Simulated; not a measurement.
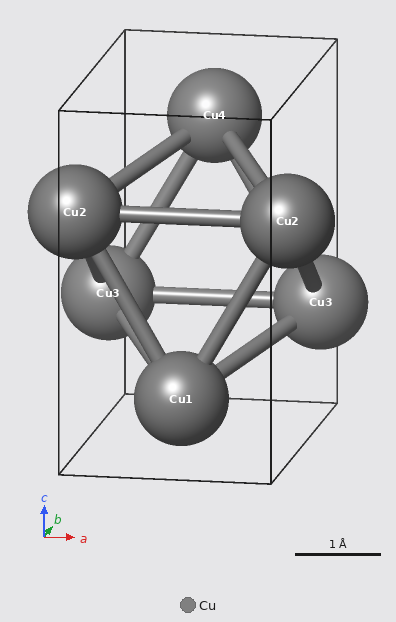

**Figure 1.** The input geometry (ball-and-stick view of the cell of the calculation, seen slightly off an axis; atoms are numbered from 1 in the order of the input). An atom can appear more than once, as a periodic image. Near neighbours in the periodic cell (some may lie outside the picture): Cu has 12 Cu at 2.56 to 2.58 Å.

Cu: single-point calculation

Cu (4 atoms in the cell), computed with DFT, RPBE, all-electron LAPW, Ueff = 1 eV on Cu d, no spin polarisation.

Figures and captions count atoms from 1; the log counts them from 0 in places.

### The input
```yaml
crystal:
  lattice:
    - [-1.2794974365, 2.2161545683, 0.0]
    - [0.0, 0.0, 4.2211463337]
    - [3.8384923097, 2.2161545682, 0.0]
  atoms:
    - { symbol: Cu, position: [0.5, 0.25, 0.166666667] }
    - { symbol: Cu, position: [0.0, 0.25, 0.666666667] }
    - { symbol: Cu, position: [0.0, 0.75, 0.333333333] }
    - { symbol: Cu, position: [0.5, 0.75, 0.833333333] }
kpoints:
  mp_grid: { grid: [14, 9, 8] }
scf:
  occupations: { method: tetrahedron_uncorrected }
hamiltonian:
  xc: rpbe
  pseudopotentials: { kind: all_electron, lapw: { basis_error: 0.001 } }
  hubbard: { sites: [{ species: Cu, l: d, u_eff: 1.0 }], double_counting: fll }
output:
  forces: true
  stress: true
  eigenvalues: true
```

Run on 2 threads of AMD EPYC (Zen 3), 32 GiB of memory available, shared host.

Run as:
```bash
dft run input.yaml --threads 2 --pin off --max-ram 4096MiB --backend cpu --events-out ev --progress --plain --runs-dir out
```

### The program's output
```
Cu: projections on atomic orbitals take those of the free atom 1s2 2s2 2p6 3s2 3p6 3d10 4s1, of charge +0.00 (hamiltonian.pseudopotentials.projection_atoms)
LAPW: plane waves up to 8.781 Å⁻¹, error target 1.0e-3 eV per atom; small_component_spin mean_spin; Cu in spheres of 1.279 Å, 19 of its electrons in bands, Dirac shells [] (how accurate: hamiltonian.pseudopotentials.lapw.basis_error, Limitations)
Engine: dft, x86_64-unknown-linux-gnu
Pseudopotentials: kind: all_electron
Pseudopotential: Cu, LAPW, valence charge 19, lapw/all_electron/scalar/gaussian/Cu, Koelling and Harmon's equation, gaussian nucleus
Functional definition: RPBE
  parameter kappa = 0.804
  parameter beta = 0.06672455060314922
  exchange = rpbe_x(kappa = kappa, mu = beta*pi^2/3)
  correlation = pbe_c(beta = beta)
davidson cushion auto → on  (no smearing: the cushion is to keep the highest requested band from converging to the state above it; pin scf.eigensolver.cushion to override)
Crystal: 4 atoms, lattice volume = 47.877 Å³
Basis set: ecut = 293.7864633653743 eV, 557 PW (Γ), exchange–correlation at level 2
Bands: 46, of which v1, the nominal top of the filled ones, is band 38 counted from 1 (37 counted from 0)
Symmetry: 16 space group operations
Space group: P63/mmc (ITA 194), of the structure as read, at distance tolerance 3.6e-5 Å
k-points: 200 of 1008
Non-local potential: Cu, projectors of the file, none
Initial density: superposition of atomic densities (chi_scale 0.1, normalization cell)
Initial wavefunctions: plane waves of lowest kinetic energy (no species holds an atomic orbital)
Functional: x = rpbe, c = pbe(β = 0.06672455060314922)
iter 1 solved again at ethr=5.47e-4 eV; its pass at ethr=1.00e-1 eV (dr2=4.16e-1 eV) is discarded
SCF iter   1: F=—  HF=-180160.431102 eV  |F-HF|=—  |Δ(HF+E_count)|=         —  Δρ=4.26e-2  dr2=4.17e-1  ethr=5.47e-4  ⟨swp⟩=2.2  Hψ=64154  notcnv=0
preconditioner: auto → Kerker (q_TF=auto, 2.947 Å⁻¹)  [metal: no gap  n_scr=20 (ndim 8)  ℏωp=35.6 eV  f_vac=0.000]
SCF iter   2: F=—  HF=-180162.590407 eV  |F-HF|=—  |Δ(HF+E_count)|=    2.16e0  Δρ=1.73e-2  dr2=5.03e-2  ethr=5.47e-4  ⟨swp⟩=3.0  Hψ=34011  notcnv=0
SCF iter   3: F=—  HF=-180157.575403 eV  |F-HF|=—  |Δ(HF+E_count)|=    5.02e0  Δρ=5.42e-3  dr2=1.04e-2  ethr=6.62e-5  ⟨swp⟩=3.0  Hψ=33862  notcnv=0
SCF iter   4: F=—  HF=-180157.419596 eV  |F-HF|=—  |Δ(HF+E_count)|=   1.56e-1  Δρ=6.68e-3  dr2=1.45e-2  ethr=1.37e-5  ⟨swp⟩=3.0  Hψ=33146  notcnv=0
SCF iter   5: F=—  HF=-180157.401434 eV  |F-HF|=—  |Δ(HF+E_count)|=   1.82e-2  Δρ=1.58e-3  dr2=1.10e-3  ethr=1.37e-5  ⟨swp⟩=2.1  Hψ=27927  notcnv=0
iter 6 solved again at ethr=7.85e-8 eV; its pass at ethr=1.44e-6 eV (dr2=5.97e-5 eV) is discarded
SCF iter   6: F=—  HF=-180157.401565 eV  |F-HF|=—  |Δ(HF+E_count)|=   1.31e-4  Δρ=3.77e-4  dr2=5.96e-5  ethr=7.85e-8  ⟨swp⟩=2.0  Hψ=48301  notcnv=0
SCF iter   7: F=—  HF=-180157.401537 eV  |F-HF|=—  |Δ(HF+E_count)|=   2.87e-5  Δρ=5.78e-5  dr2=9.73e-7  ethr=7.84e-8  ⟨swp⟩=2.6  Hψ=28048  notcnv=0
SCF iter   8: F=-180157.401536 eV  HF=-180157.401536 eV  |F-HF|=2.61e-8  |Δ(HF+E_count)|=   1.13e-6  Δρ=1.05e-5  dr2=4.89e-8  ethr=1.28e-9  ⟨swp⟩=2.9  Hψ=28748  notcnv=0
SCF 1 converged in 8 iterations: F = -180157.401536 eV  dr2 = 4.89e-8
SCF converged after 8 iterations
Free energy (F): -180157.401536 eV
Harris-Foulkes:  -180157.401536 eV  (|F-HF|=2.61e-8)
Internal energy: -180157.400117 eV  (E = F + TS)
E sigma→0 (E₀):  -180157.401536 eV
Entropy (-TS):   -0.001419 eV (-0.355 meV/atom)
Fermi energy:    16.392112 eV
--- Per-component energies (eV) ---
  E_band       = -1470.974545
  E_kinetic    = 183260.117605
  E_xc         = -7384.779518
  E_hubbard    = 0.368043  (on-site DFT+U / exact-exchange correction)
  E_vhub       = -18.888649  (the Hubbard potential's part of the band-sum identity)
  E_electrostatic = -356033.106248  (all electrons and nuclei)
  E_smearing   = -0.001419  (= −TS)
  E_closure    = 0.000000  (closes the sum)
  E_atoms      = -180144.835616  (free atoms, spherical and without spin; not in F)
  Σ components = -180157.401536   (vs F -180157.401536, Δ=0.00e0)
  Basis errors (estimates in eV, not in F): energy 2.1e-4 per atom: plane waves 2.0e-4 (1.0e-4 summed), levels above the bands 0.0e0, relativity 5.9e-9, radial functions 3.1e-6, core shells 1.2e-11; eigenvalues (radial functions only) 3.0e-7; not estimated: angular momenta, meshes, grids; target (lapw.basis_error) 1.0e-3; muffin-tin radii Cu 1.279 Å
--- Forces (eV/Å), atoms counted from 1 ---
  atom   1  Cu    -0.00113280    -0.00065402     0.00000000
  atom   2  Cu    -0.00113280    -0.00065402     0.00000000
  atom   3  Cu     0.00113280     0.00065402     0.00000000
  atom   4  Cu     0.00113280     0.00065402     0.00000000
  max |Σ_I F_I| component: 1.73e-18 eV/Å
--- Stress (GPa, compression-positive) ---
        5.873614      -0.064500       0.000000
       -0.064500       5.948092       0.000000
        0.000000       0.000000       4.289912
  P = ⅓ Tr σ = 5.3705 GPa (53.705 kbar)
--- Band table (eV; the first three rows and the last of 200) ---
  k-point 0: bands = ["-96.0941", "-96.0837", "-96.0824", "-96.0772", "-53.4347", "-53.4328", "-53.4189", "-53.3922", "-53.3764", "-53.3599", "-53.3540", "-53.3527", "-53.3521", "-53.3382", "-53.3376", "-53.3361", "7.1862", "11.0966", "11.4053", "11.5920", "11.8138", "13.0924", "13.1290", "13.1785", "13.1840", "13.1841", "13.2378", "13.3833", "13.3834", "13.4146", "13.6940", "13.6943", "14.4073", "14.4076", "14.5237", "14.5338", "14.6145", "15.3715", "16.4009", "17.9951", "20.0256", "24.1286", "24.4411", "26.9980", "27.2651", "29.6161"]
  k-point 1: bands = ["-96.0936", "-96.0834", "-96.0829", "-96.0772", "-53.4335", "-53.4298", "-53.4159", "-53.3950", "-53.3755", "-53.3579", "-53.3557", "-53.3533", "-53.3531", "-53.3413", "-53.3382", "-53.3366", "7.3125", "11.1700", "11.2453", "11.6570", "11.8511", "13.0319", "13.1135", "13.1472", "13.2003", "13.2301", "13.2330", "13.3600", "13.3872", "13.4245", "13.6409", "13.6667", "14.0235", "14.4181", "14.4712", "14.5321", "14.5561", "15.5680", "15.9060", "19.1885", "20.0598", "23.2928", "23.7932", "27.9890", "28.2875", "29.8005"]
  k-point 2: bands = ["-96.0924", "-96.0842", "-96.0824", "-96.0775", "-53.4301", "-53.4211", "-53.4073", "-53.4016", "-53.3730", "-53.3644", "-53.3558", "-53.3533", "-53.3515", "-53.3502", "-53.3399", "-53.3381", "7.6860", "10.7627", "11.3719", "11.7650", "11.9653", "12.8786", "12.9114", "13.2000", "13.2623", "13.2624", "13.2926", "13.3107", "13.3638", "13.3685", "13.5433", "13.5930", "13.7066", "14.3201", "14.3986", "14.4436", "14.5263", "14.6897", "16.8480", "20.1708", "20.8646", "21.8806", "23.1503", "29.8679", "30.2801", "30.3398"]
  k-point 199: bands = ["-96.0806", "-96.0806", "-96.0797", "-96.0797", "-53.4377", "-53.4377", "-53.4348", "-53.4348", "-53.3676", "-53.3676", "-53.3676", "-53.3676", "-53.3637", "-53.3637", "-53.3624", "-53.3624", "11.2677", "11.2677", "11.3943", "11.3943", "12.2736", "12.2736", "12.3510", "12.3510", "13.6467", "13.6467", "13.8848", "13.8848", "14.0594", "14.0594", "14.4383", "14.4383", "14.5723", "14.5723", "14.5850", "14.5850", "16.6962", "16.6962", "17.1918", "17.1918", "21.3262", "21.3262", "21.3380", "21.3380", "31.9839", "31.9839"]
Occupation matrices written to [file]
```

### Key numbers

```csv
quantity,value
outcome,converged
space group (tolerance 0.01 Å),P6₃/mmc (194)
electrons in bands (core shells apart),76
free energy,−180157.4015 eV
Fermi energy,16.392 eV
pressure,5.37 GPa
largest force (length of the vector),0.001 eV/Å
wall time,90 s (CPU time 3 min)
peak memory,1.6 GiB
```

### Remarks

Settings chosen away from the usual ones: hamiltonian.xc = "rpbe", scf.occupations.width = null, scf.occupations.method = "tetrahedron_uncorrected", hamiltonian.hubbard = {"sites": [{"species": "Cu", "l": "d", "u_eff": 1.0}], "double_counting": "fll"}. The cell is under a pressure of 5.4 GPa at this level, so it is not at its equilibrium volume.
